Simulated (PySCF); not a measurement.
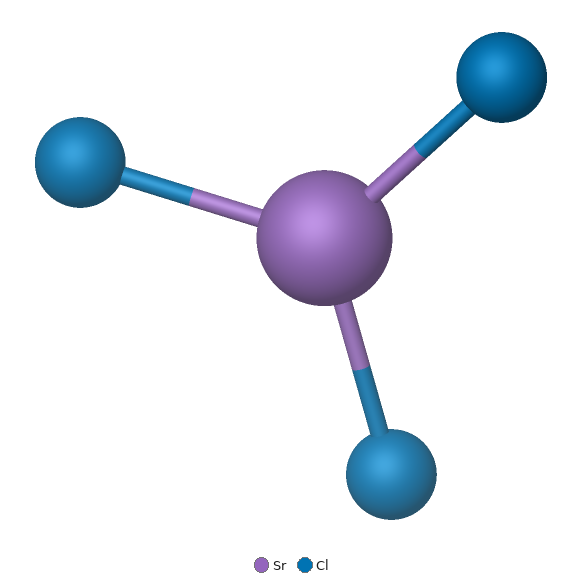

Every bond is drawn as one stick, whatever its order.

Charge −1, singlet.

What is the molecular formula?

Answer. SrCl₃⁻, 4 atoms: 1 strontium and 3 chlorine.

Count the bonded pairs by element.

Answer. 3 Cl–Sr. Sticks follow a distance rule.

How many atoms are distinct by symmetry?

Answer. 2: 1 Sr, 3 Cl.

Give the symmetry (Schoenflies symbol).

Answer. D3h.

More results for the same structure follow; atom numbers are the same in all pictures, views and colours differ. The geometry was computed by an optimisation with B3LYP/def2-SVPD with core potentials.

Shape

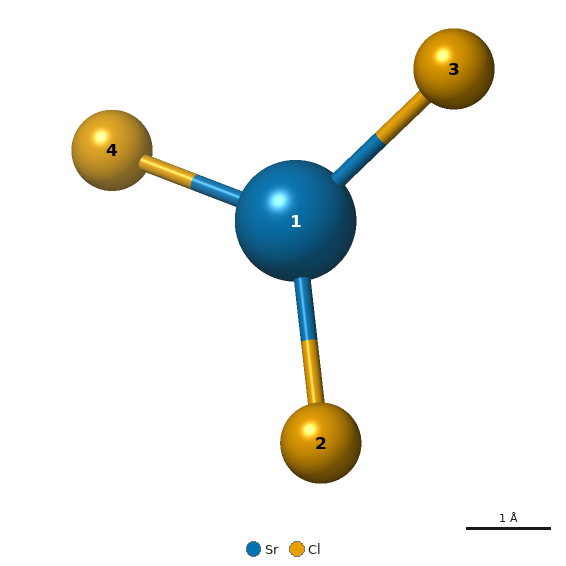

Atoms carry their numbers in the input.

Give the bond lengths.

```tsv
bond	length (Å)
Sr1–Cl2	2.742
Sr1–Cl3	2.742
Sr1–Cl4	2.742
```

Electronic properties

Method: RKS-based B3LYP, Sr def2-SVPD with ECP28, Cl def2-SVPD; scalar-relativistic core potentials; density fitting (PySCF 2.14.0).

What is the HOMO energy (Kohn–Sham orbital)?

Answer. −3.85 eV.

What is the mean static polarisability?

Answer. 90.8 bohr³.

What is the harmonic zero-point energy?

Answer. 5.6 kJ/mol.

What is the ideal-gas entropy at 298 K (rigid rotor, harmonic)?

Answer. 361.9 J/(mol K).

Vibrations

Harmonic vibrations computed with RKS-based B3LYP, Sr def2-SVPD with ECP28, Cl def2-SVPD; scalar-relativistic core potentials; density fitting (PySCF 2.14.0) at a stationary point of the same level.

List the wavenumbers.

Answer. 6 modes: 64, 65, 65, 221, 258, 258 cm⁻¹.

Charges

The questions are on atomic polar tensor charges. Level of theory: RKS-based B3LYP, Sr def2-SVPD with ECP28, Cl def2-SVPD; scalar-relativistic core potentials; density fitting (PySCF 2.14.0).

Give the atomic polar tensor charges atom by atom.

| atom | value (e) |
| --- | --- |
| Sr1 | 1.58 |
| Cl2 | −0.86 |
| Cl3 | −0.86 |
| Cl4 | −0.86 |

Cost: of two timed runs behind this (inputs of 4 atoms), the shorter took 12 s of wall time and the longer 23 s, on 4 threads (processor not recorded).
